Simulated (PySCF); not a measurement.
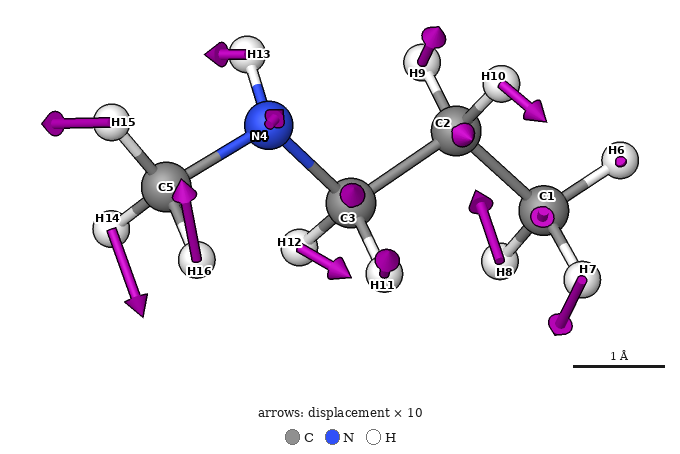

This is a relaxation of C4H11N. The starting structure is drawn; purple arrows show the displacements, magnified 10 times. The two geometries are superimposed by the best rigid fit.

Style: ball-and-stick. Shown at a tilt.

The start comes from GFN2-xTB. Its atoms were then displaced at random by about 0.01 Å.

These are results of PBE0-D3(BJ)/def2-TZVP geometry optimisation, gas phase (PySCF 2.14.0, density-fitted response routines), not measurements. 

### Which element moves most?

Hydrogen: up to 0.12 Å, against 0.05 Å for carbon.

### What happened in the run?

The largest move after the best rigid fit is that of H15, 0.12 Å. Largest moves by element: H 0.12 Å, C 0.05 Å, N 0.03 Å. Some distances before and after: C3–N4 1.491 → 1.446 Å, N4–C5 1.412 → 1.445 Å, C1–C2 1.491 → 1.518 Å, C5–H16 1.116 → 1.094 Å. Bond angles that change, for instance: C3–N4–H13 106.0° → 109.4°, C5–N4–H13 113.1° → 109.8°, N4–C3–H12 109.9° → 112.5°. The energy falls by 10.9 kJ/mol in 4 geometry steps.

The PBE0-D3(BJ)/def2-TZVP geometry optimisation behind this (16 atoms in its input) needed 1.7 min of wall time on one thread of Arm Neoverse V1, with a peak memory of 1 GiB. The host was shared with other jobs, which can slow a run.
